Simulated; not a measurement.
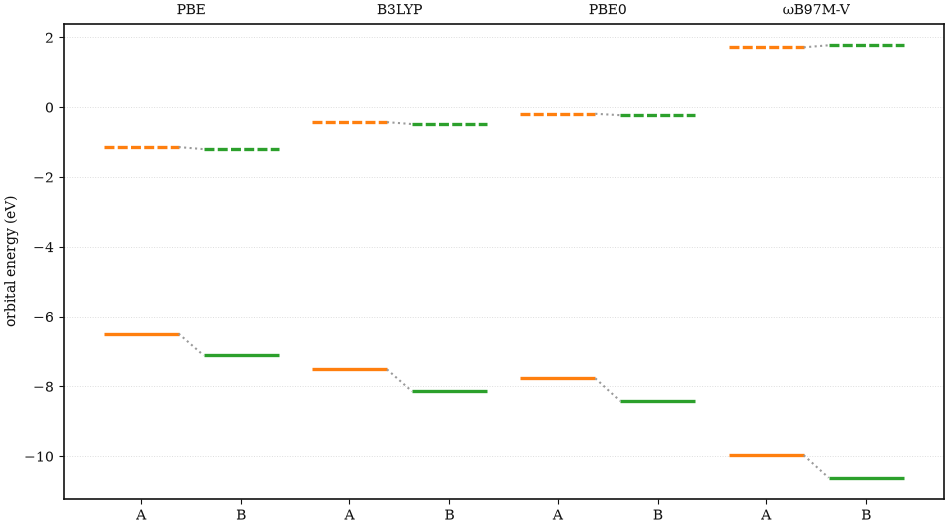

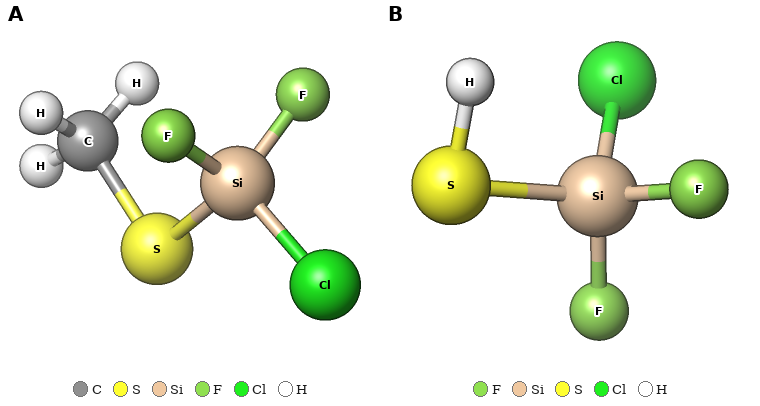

One change: A, CH₃ClF₂SSi (SMILES CS[Si](F)(F)Cl), becomes B, SiHSClF₂ (SMILES F[Si](F)(S)Cl). CH₃ on S is replaced by H. HOMO (solid) and LUMO (dashed) computed in def2-TZVPP at PBE0-D4/def2-TZVP geometries, both minima by their frequencies, gas phase. Empty levels above zero depend strongly on the basis.

### What does the change do to HOMO and LUMO?

PBE: the HOMO falls by 0.62 eV, the LUMO falls by 0.06 eV, and the separation goes from 5.35 to 5.91 eV. B3LYP: the HOMO falls by 0.63 eV, the LUMO falls by 0.05 eV, and the separation goes from 7.08 to 7.66 eV. PBE0: the HOMO falls by 0.65 eV, the LUMO falls by 0.04 eV, and the separation goes from 7.58 to 8.19 eV. ωB97M-V: the HOMO falls by 0.65 eV, the LUMO rises by 0.06 eV, and the separation goes from 11.69 to 12.39 eV.

### Do the functionals agree on the effect?

They agree on the larger shifts, and differ in sign only where the shift is under 0.1 eV; the HOMO shift lies between −0.65 and −0.62 eV and the LUMO shift between −0.06 and 0.06 eV, while the separations themselves differ by up to 6.5 eV between functionals.

Known limits of this run: one conformer of each flexible molecule.
